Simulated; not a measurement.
# A look at 58SiO₂–18CaO–13BaO–11Na₂O (mol %) glass

A 58SiO₂–18CaO–13BaO–11Na₂O (mol %) glass at 3.06 g/cm³. 102 atoms were held at 4000 K as a melt, then quenched to 300 K at 50 K/ps, with the pair potential of Pedone and co-workers (2006). After that the atoms were relaxed with LDA in the fixed cell. At this density LDA finds a pressure of −2.9 GPa: the cell would rather shrink. The frame is the periodic cell; solids at its faces reach over the edge.

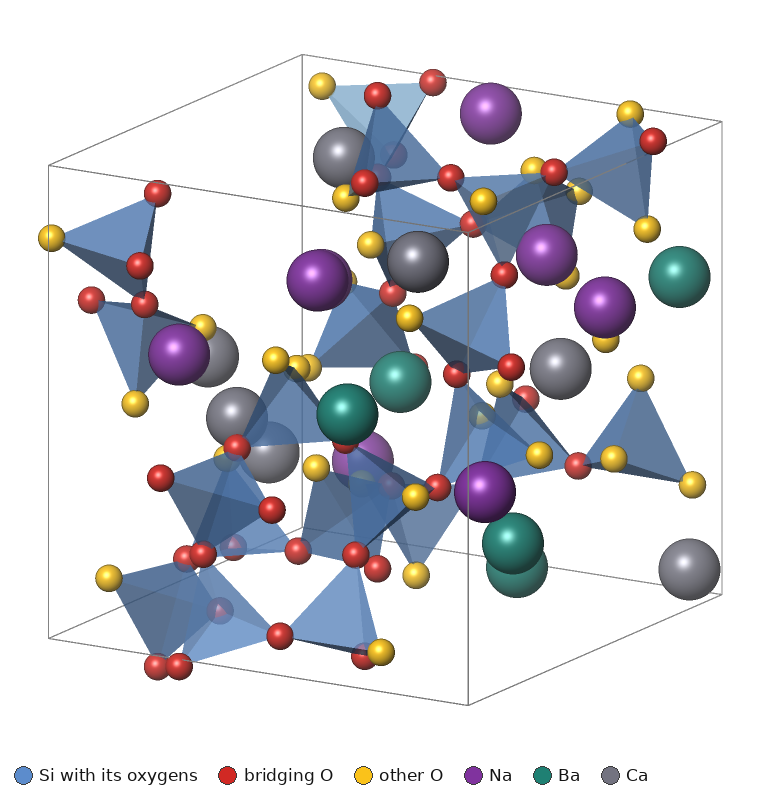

Each solid has a Si atom inside and that atom's oxygens at its corners. 29 of the 60 oxygens (red) bridge: they belong to two or more such atoms. The other 31 (yellow) don't. Neighbouring polyhedra share one corner each, never an edge.

Unless a measurement is named, the values are calculated.

Cost of the run (relaxation of atoms, LDA, Ba5Na8Ca7Si22O60, 102 atoms, k-mesh 1×1×1, cutoff 420 eV): 3.4 min of wall time on 4 threads of Intel Xeon Platinum 8175M at 2.50GHz (Skylake/Cascade Lake), shared host.
